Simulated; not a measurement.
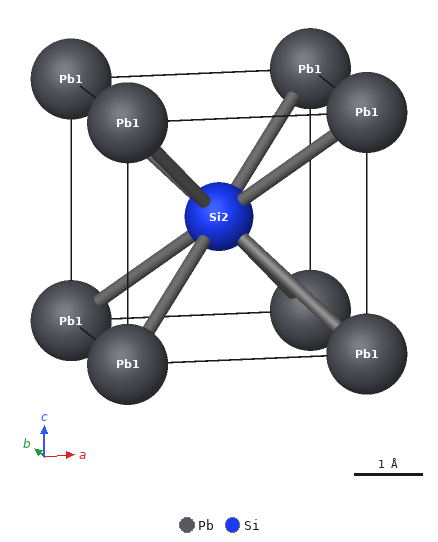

Fig. 1: The structure (ball-and-stick view of the cell of the calculation, seen slightly off an axis; atoms are numbered from 1 in the order of the input). An atom can appear more than once, as a periodic image.

Single-point calculation, with input and output: PbSi

The run: single-point calculation of PbSi (Pm-3m, 2 atoms in the cell). Method and program: DFT PBE, scalar-relativistic, plane waves, PAW, no spin polarisation.

It belongs to a series of runs on one base structure; here: volume × 1.000 of the coarse rest volume. Figures and captions count atoms from 1; the log counts them from 0 in places.

Output:
```
Engine: dft, aarch64-unknown-linux-gnu
Pseudopotentials: kind: paw
Pseudopotential: Pb, paw, valence charge 14, recommended cutoff 420 eV (normal), Pb.paw
Pseudopotential: Si, paw, valence charge 4, recommended cutoff 420 eV (normal), Si.paw
Functional definition: PBE
  parameter kappa = 0.804
  parameter beta = 0.06672455060314922
  exchange = pbe_x(kappa = kappa, mu = beta*pi^2/3)
  correlation = pbe_c(beta = beta)
Crystal: 2 atoms, lattice volume = 48.101 Å³
Basis set: ecut = 420 eV, 925 PW (Γ), exchange–correlation on 50×50×50 points (8 copies of the dense FFT grid, shifted against one another)
Bands: 13, of which v1, the nominal top of the filled ones, is band 9 counted from 1 (8 counted from 0)
Symmetry: 48 space group operations
Space group: Pm-3m (ITA 221), of the structure as read, at distance tolerance 3.6e-5 Å
k-points: 84 of 1728
Non-local potential: Pb, projectors of the file, l = 0: 2, l = 1: 2, l = 2: 2, l = 3: 2
Non-local potential: Si, projectors of the file, l = 0: 2, l = 1: 2, l = 2: 2
PAW form: soft (Blöchl's): semilocal exchange-correlation on the pseudo side does not see the compensation charge
PAW one-centre angular grid: Pb, 590 points (default); XC on 64 Gauss nodes
PAW one-centre angular grid: Si, 110 points (default); XC on 64 Gauss nodes
Initial density: superposition of atomic densities (neutral atoms: chi_scale 0, normalization atom), corrected by the library's trained network
Initial wavefunctions: pseudopotential atomic-orbital guess
Functional: x = pbe(κ = 0.804, μ = 0.2195149727645171), c = pbe(β = 0.06672455060314922)
SCF iter   1: F=—  HF=-12541.102797 eV  |F-HF|=—  |Δ(HF+E_count)|=         —  Δρ=1.21e-3  dr2=1.21e-3  ethr=1.77e-3  ⟨swp⟩=7.6  Hψ=15456  notcnv=0  defer=25
automatic band count: the SCF goes on with 17 bands, as 13 were too few: the levels above may hold too much charge
preconditioner: auto → none  [metal: Δε(μ)=0.027 eV  Ē_g=18.243 eV  σ=0.150 eV  W_gap=0.05  n_scr=6 (ndim 8)  ℏωp=22.7 eV  f_vac=0.000  D(μ)=1.23/eV (n_scr^D=6)  sad-step TF]
SCF iter   2: F=—  HF=-12541.102620 eV  |F-HF|=—  |Δ(HF+E_count)|=   1.77e-4  Δρ=6.51e-4  dr2=3.89e-4  ethr=6.72e-6  ⟨swp⟩=2.0  Hψ=2547  notcnv=0  defer=26
SCF iter   3: F=—  HF=-12541.102643 eV  |F-HF|=—  |Δ(HF+E_count)|=   2.28e-5  Δρ=4.31e-4  dr2=1.33e-4  ethr=2.16e-6  ⟨swp⟩=2.0  Hψ=2087  notcnv=0  defer=26
SCF iter   4: F=—  HF=-12541.102584 eV  |F-HF|=—  |Δ(HF+E_count)|=   5.84e-5  Δρ=1.08e-4  dr2=6.30e-6  ethr=7.42e-7  ⟨swp⟩=2.2  Hψ=1929  notcnv=0  defer=26
SCF iter   5: F=—  HF=-12541.102547 eV  |F-HF|=—  |Δ(HF+E_count)|=   3.72e-5  Δρ=1.29e-5  dr2=9.86e-8  ethr=3.50e-8  ⟨swp⟩=2.0  Hψ=2034  notcnv=0  defer=26
SCF iter   6: F=-12541.102547 eV  HF=-12541.102547 eV  |F-HF|=3.46e-10  |Δ(HF+E_count)|=   1.48e-8  Δρ=1.39e-6  dr2=9.20e-10  ethr=5.48e-10  ⟨swp⟩=7.0  Hψ=7326  notcnv=0
SCF 1 converged in 6 iterations: F = -12541.102547 eV  dr2 = 9.20e-10
  greatest PAW one-centre occupation: 0.979 electrons in one spin orbital (limit 2), on the Pb atom at site 0 (counted from 0), in its partial waves of l = 2
```

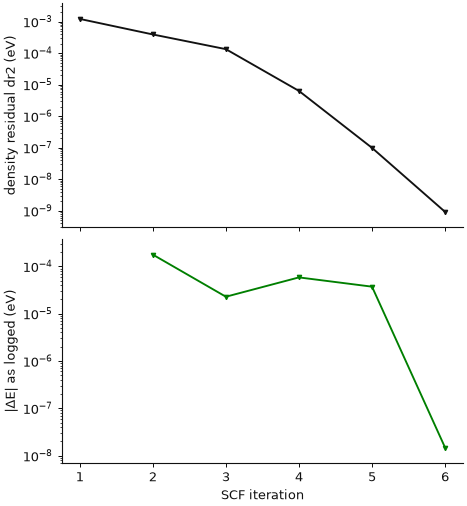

Fig. 2: Convergence of the self-consistent field: density residual dr2 and size of the energy change against the SCF iteration. The residual falls at every step.

```
SCF converged after 6 iterations
Free energy (F): -12541.102547 eV
Harris-Foulkes:  -12541.102547 eV  (|F-HF|=3.46e-10)
Internal energy: -12541.012753 eV  (E = F + TS)
E sigma→0 (E₀):  -12541.057650 eV
Entropy (-TS):   -0.089794 eV (-44.897 meV/atom)
Fermi energy:    9.800776 eV
--- Per-component energies (eV) ---
  E_band       = -31.234825
  E_kinetic    = 326.061070
  E_local      = -1144.786092  (includes V_loc(G=0)·N_el)
  E_nonlocal   = 376.017606
  E_hartree    = 463.303721
  E_xc         = -274.910313
  E_vxc        = -177.792996  (∫ρ·V_xc dr)
  E_paw        = -10918.075425  (= ΣΔE_a)
  E_vpaw       = -337.341171  (= ΣTr[D̂ρ^β])
  E_aug_tail   = 0.000056  (compensation charges beyond the density's cutoff)
  E_ewald      = -1368.623376
  E_smearing   = -0.089794  (= −TS)
  E_closure    = -0.000000  (closes the sum)
  Σ components = -12541.102547   (vs F -12541.102547, Δ=0.00e0)
--- Forces (eV/Å), atoms counted from 1 ---
  atom   1  Pb     0.00000000     0.00000000     0.00000000
  atom   2  Si    -0.00000000     0.00000000     0.00000000
  max |Σ_I F_I| component: 1.31e-31 eV/Å
--- Stress (GPa, compression-positive) ---
        0.164325       0.000000       0.000000
        0.000000       0.164325       0.000000
        0.000000       0.000000       0.164325
  P = ⅓ Tr σ = 0.1643 GPa (1.643 kbar)
--- Band table (eV; the first three rows and the last of 84) ---
  k-point 0: bands = ["-7.1853", "-7.1853", "-6.9853", "-6.9853", "-6.9853", "-2.1664", "6.6156", "9.3464", "9.3464", "9.3464", "13.8891", "13.8891", "18.0821", "18.0821", "18.0821", "21.6893", "21.6893"]
  k-point 1: bands = ["-7.1844", "-7.1736", "-6.9898", "-6.9898", "-6.9848", "-2.0860", "6.2418", "9.3738", "9.4328", "9.4328", "13.9372", "14.3971", "17.6337", "17.6936", "17.6936", "21.6195", "21.6195"]
  k-point 2: bands = ["-7.1820", "-7.1420", "-7.0021", "-7.0021", "-6.9835", "-1.8447", "5.3187", "9.5227", "9.6892", "9.6892", "14.0785", "15.4578", "16.7639", "16.7639", "16.8288", "21.0896", "21.6755"]
  k-point 83: bands = ["-7.1331", "-7.1331", "-7.1331", "-6.8904", "-6.8904", "3.5450", "4.3715", "8.3852", "8.3852", "8.3852", "8.4588", "8.4588", "8.4588", "25.6638", "25.6638", "26.4300", "26.4300"]
```

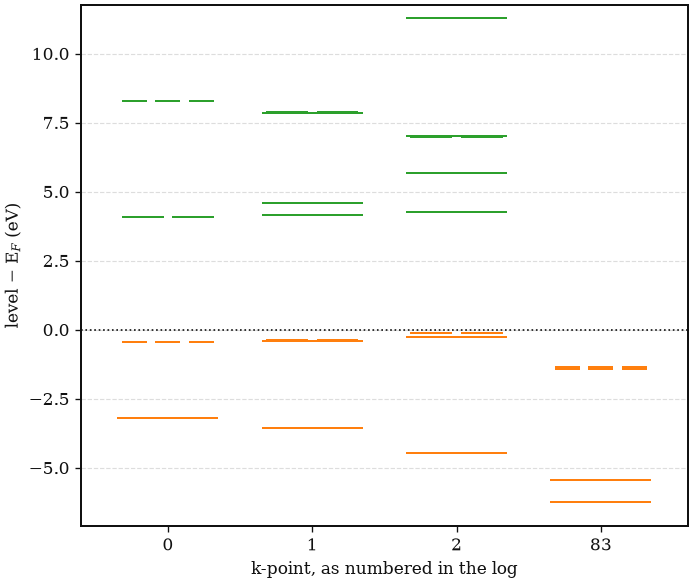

Fig. 3: Kohn–Sham levels near the Fermi level (dotted) at the few k-points that the log prints; levels within 0.02 eV of each other stand side by side. The system is metallic on the full mesh.

The run was set up as follows.

Input:
```yaml
crystal:
  lattice:
    - [3.6368, 0.0, 0.0]
    - [0.0, 3.6368, 0.0]
    - [0.0, 0.0, 3.6368]
  atoms:
    - { symbol: Pb, position: [0.0, 0.0, 0.0] }
    - { symbol: Si, position: [0.5, 0.5, 0.5] }
basis:
  ecutwfc: 420
kpoints:
  mp_grid: { grid: [12, 12, 12] }
hamiltonian:
  xc: pbe
scf:
  occupations: { method: fermi_dirac, width: 0.15 }
output:
  forces: true
  stress: true
  eigenvalues: true
```

Launch command:
```bash
dft run input.yaml --threads 1 --pin off --max-ram 1228MiB --backend cpu --events-out ev --progress --plain --runs-dir out
```

Results in brief:

```csv
quantity,value
outcome,converged
space group (tolerance 0.01 Å),Pm-3m (221)
electrons treated,18
free energy,−12541.1025 eV
Fermi energy,9.801 eV
gap on the k-point mesh,none (metallic)
pressure,0.16 GPa
largest force (length of the vector),under 0.001 eV/Å
hardware,"1 thread of Arm Neoverse V2, 128 GiB of memory available, shared host"
wall time,4.8 s
peak memory,0.34 GiB
```

Spin–orbit coupling is left out, which matters for Pb.
